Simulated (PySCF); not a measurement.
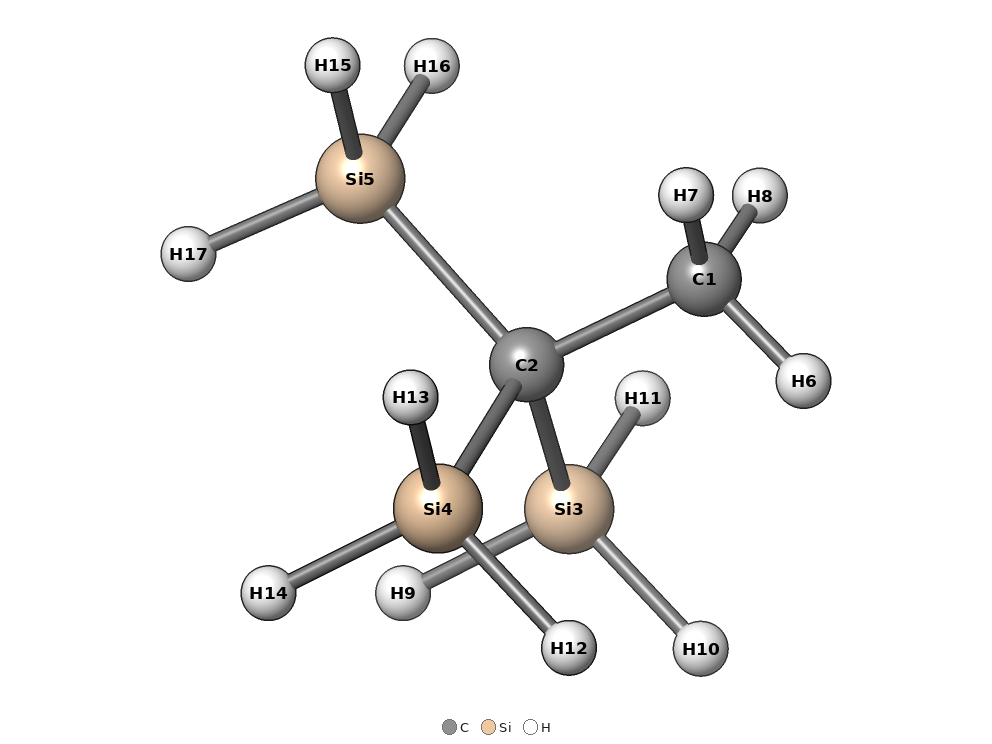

Computed geometry: GFN2-xTB optimisation. No frequency run is at hand to confirm it as a minimum. Properties computed with B3LYP/pcJ-1 indirect spin-spin coupling, non-relativistic, gas phase (PySCF 2.14.0). Isotopes: 13C, 1H, 29Si.

Give the spin–spin coupling constants of these pairs, with the number of bonds between them: C2/Si3, Si5/H16, Si3/Si4, Si3/H16, Si3/H7, Si3/H6, Si3/H13, Si4/H10, Si4/H11, Si4/H16, Si5/H9, Si5/H12, Si5/H8.

```tsv
pair	bonds apart	J (Hz)
C2, Si3	1	−36.8
Si5, H16	1	−211.1
Si3, Si4	2	−1.1
Si3, H16	3	−2.5
Si3, H7	3	−17.6
Si3, H6	3	−4.0
Si3, H13	3	−10.7
Si4, H10	3	−2.6
Si4, H11	3	−10.7
Si4, H16	3	−10.7
Si5, H9	3	−0.7
Si5, H12	3	−10.7
Si5, H8	3	−4.0
```

The geometry is semi-empirical. Around Si such bond lengths and angles can be off by a tenth of an ångström or more and by several degrees, and values that hang on the shape move with them.

Run time: the B3LYP/pcJ-1 indirect spin-spin coupling run behind this (17 atoms in its input) took 2.7 min of wall time on one thread of Arm Neoverse N1, with a peak memory of 1.2 GiB. The host was shared, so the time is rough.
